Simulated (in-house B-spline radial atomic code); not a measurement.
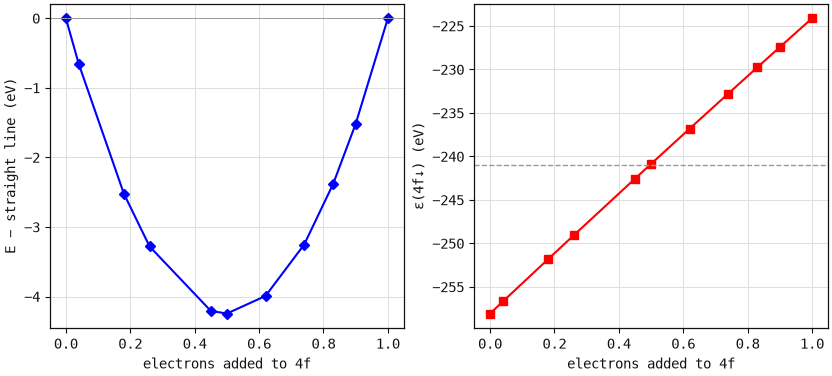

The calculation used an in-house B-spline radial code at this level: scalar-relativistic (spin-free one-electron X2C) BLYP, spin-polarised, spherical fractional occupations, Fermi nucleus, basis-set limit. The occupation of the 4f shell is varied from At⁴⁺ ([Xe] 4f13 5d10 6s2 6p2 (high spin)) to At³⁺ ([Xe] 4f14 5d10 6s2 6p2 (high spin)), with spherical fractional occupations. The plot shows the total energy less the straight line between the end points, and the eigenvalue of 4f↓ (the dashed line is minus the energy to take the whole electron out).

Question: Is the energy convex or concave in the occupation, and by how much?

Answer: The curve is convex (below the straight line), with the largest deviation among the points computed, −4.24 eV, at 0.5. The end points differ by 240.9 eV, the energy to take the electron out. The eigenvalue, which is the slope of the energy (Janak's theorem), moves from −258.1 eV at 0 to −224.1 eV at 1; for a straight line it would stay constant, and a parabola would sag by an eighth of this change, scaled to a whole electron, 4.24 eV. Convexity is the mark of the delocalisation error, which puts fractional charges too low; for p, d and f shells the spherical spreading of the fraction adds to it. The shell lies under occupied ones, so the straight line is a guide here rather than an exact condition.

Time and hardware: 11 timed runs behind this needed 0.14 to 0.23 s of wall time each (median 0.15 s), on one thread (processor not recorded).
